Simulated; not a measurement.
# States layer by layer in S/Mg(0001)

The density of states of S/Mg(0001), projected onto the atoms of each layer (PBE, 6 × 6 k-points in the plane). Symbols along the top name the layers, the dashed line is the Fermi level. The brightest or darkest 1 % of values share one colour.

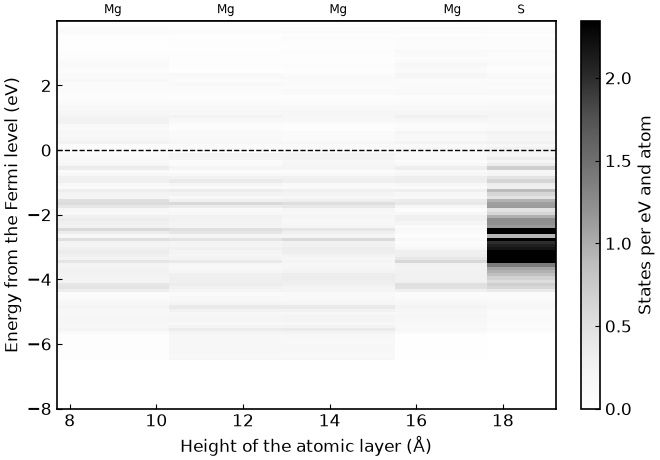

The filled S states in this window gather around −3.1 eV: 65 % of them lie within 0.75 eV of it. Within 1 eV of the Fermi level the S layer at 18.4 Å (one atom a cell, where full layers have four) has the most states, 0.26 per eV and atom, and the Mg layers at 11.6 and 14.2 Å the fewest, 0.14. There is one S atom to 35.7 Å² of surface. S sits on the upper face alone, in fcc hollows; whether it would rather sit elsewhere isn't told here. The lower face is bare.

Unless a measurement is named, the values are calculated.

Measured cost: 84 s on 4 threads of Arm Neoverse V1, shared host (relaxation of atoms and DOS, PBE, Mg16S, 17 atoms, k-mesh 6×6×1, cutoff 420 eV).
